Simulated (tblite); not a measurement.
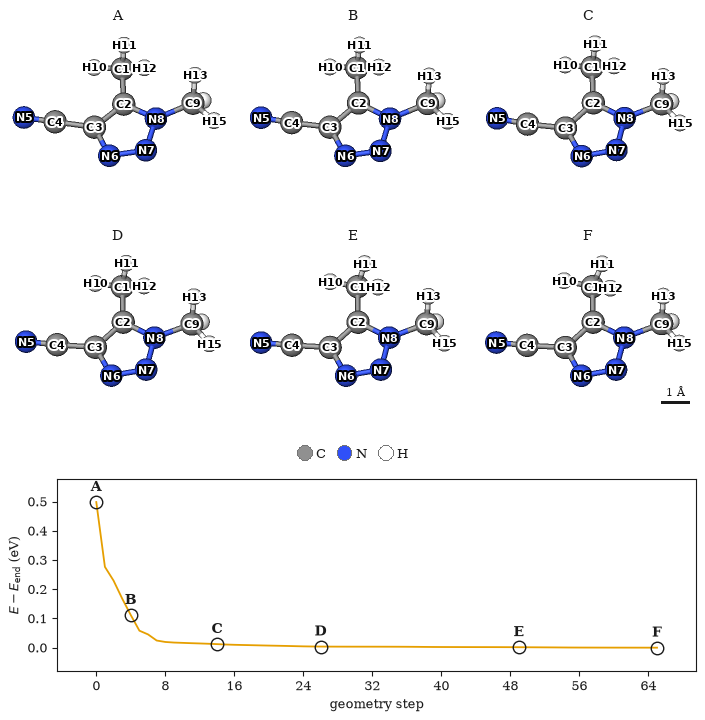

Frames of a relaxation of C₅H₆N₄, marked on the history of the run. The picture is a ball-and-stick view, seen at a tilt.

These are results of GFN2-xTB geometry optimisation, gas phase in tblite, not measurements. 

**Describe the path.**

An H atom moves most after the best rigid fit: 0.32 Å. By element the largest moves are H 0.32 Å, N 0.20 Å, C 0.15 Å. Near-neighbour distances that change, for instance: C–C 1.469 → 1.403 Å, N–N 1.329 → 1.269 Å, C–H 1.124 → 1.087 Å, C–N 1.339 → 1.358 Å. Among the angles between lasting bonds that change: C–C–N 109.5° → 103.4°, N–N–C 127.4° → 121.6°, H–C–H 104.0° → 109.7°. After 65 geometry steps the energy has fallen by 0.498 eV. From step 0 to 4: an N atom moves most (0.08 Å), energy −0.387 eV. From step 4 to 14: an H atom moves most (0.12 Å), energy −0.099 eV. From step 14 to 26: an N atom moves most (0.13 Å), energy −0.008 eV. From step 26 to 49: an H atom moves most (0.13 Å), energy −0.002 eV. From step 49 to 65: an H atom moves most (0.12 Å), energy −0.002 eV.

```json
{"step": "0", "E − E(0), eV": "0.0000"}
{"step": "1", "E − E(0), eV": "-0.2219"}
{"step": "2", "E − E(0), eV": "-0.2688"}
{"step": "3", "E − E(0), eV": "-0.3303"}
{"step": "4", "E − E(0), eV": "-0.3869"}
{"step": "5", "E − E(0), eV": "-0.4403"}
{"step": "6", "E − E(0), eV": "-0.4531"}
{"step": "7", "E − E(0), eV": "-0.4740"}
{"step": "8", "E − E(0), eV": "-0.4789"}
{"step": "9", "E − E(0), eV": "-0.4809"}
{"step": "10", "E − E(0), eV": "-0.4820"}
{"step": "13", "E − E(0), eV": "-0.4851"}
{"step": "16", "E − E(0), eV": "-0.4886"}
{"step": "19", "E − E(0), eV": "-0.4907"}
{"step": "22", "E − E(0), eV": "-0.4925"}
{"step": "24", "E − E(0), eV": "-0.4940"}
{"step": "27", "E − E(0), eV": "-0.4948"}
{"step": "30", "E − E(0), eV": "-0.4950"}
{"step": "33", "E − E(0), eV": "-0.4951"}
{"step": "36", "E − E(0), eV": "-0.4954"}
{"step": "39", "E − E(0), eV": "-0.4961"}
{"step": "42", "E − E(0), eV": "-0.4964"}
{"step": "45", "E − E(0), eV": "-0.4965"}
{"step": "48", "E − E(0), eV": "-0.4968"}
{"step": "51", "E − E(0), eV": "-0.4972"}
{"step": "53", "E − E(0), eV": "-0.4976"}
{"step": "56", "E − E(0), eV": "-0.4981"}
{"step": "59", "E − E(0), eV": "-0.4982"}
{"step": "62", "E − E(0), eV": "-0.4984"}
{"step": "65", "E − E(0), eV": "-0.4985"}
```

Timing: the GFN2-xTB geometry optimisation behind this (15 atoms in its input) took 0.55 s of wall time on one thread of Arm Neoverse N1, with a peak memory of 0.18 GiB. The host was shared, so the time is rough.
